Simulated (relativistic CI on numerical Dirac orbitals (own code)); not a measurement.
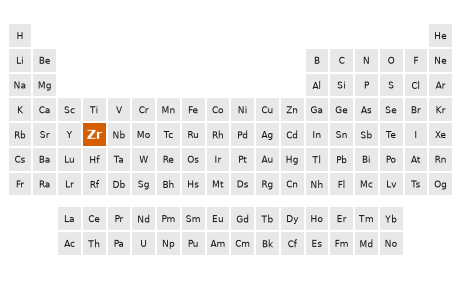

Figure 1. The place of zirconium in the periodic table.

**Relativistic CI calculation, with input and output: Zr⁺**

System: Zr⁺.
Method: Dirac-Coulomb-Breit CI, KLI orbitals optimised for each configuration, model QED (radiative potential, 1s self-energy scaled to tabulated hydrogen-like ionisation energies), numerical settings as typed (relativistic CI on numerical Dirac orbitals, in-house).

Input:
```
atom Zr  Z=40  charge=1  electrons=39
nucleus A=90  rms_radius_fm=4.2694
hamiltonian dirac-coulomb  breit=on  qed=on  c_scale=1
orbitals kli  potential=per-configuration
slater_scale 1
correlation none
mixing on
grid step=0.0125 r_max=100.6
scf mixing=0.4 start=green max_iterations=93 tolerance=2e-08 node_fill=0.05
configurations
  [Kr] 4d2 5s
  [Kr] 4d3
  [Kr] 4d 5s2
  [Kr] 4d2 5p
  [Kr] 4d 5s 5p
  [Kr] 4d2 5s
end
```

The run was one of a batch that the task file lists, launched with:
```bash
python <driver script> task.json out
```

The program writes its results to a structured record and prints no log; tables and figures of this report are taken from that record.

Outcome:

| quantity | value |
| --- | --- |
| outcome | refused by the program |
| hardware | 1 CPU thread, shared host |

What went wrong:

This input holds a deliberate fault: configuration. The program refused the input; the driver noted: a configuration is listed twice.
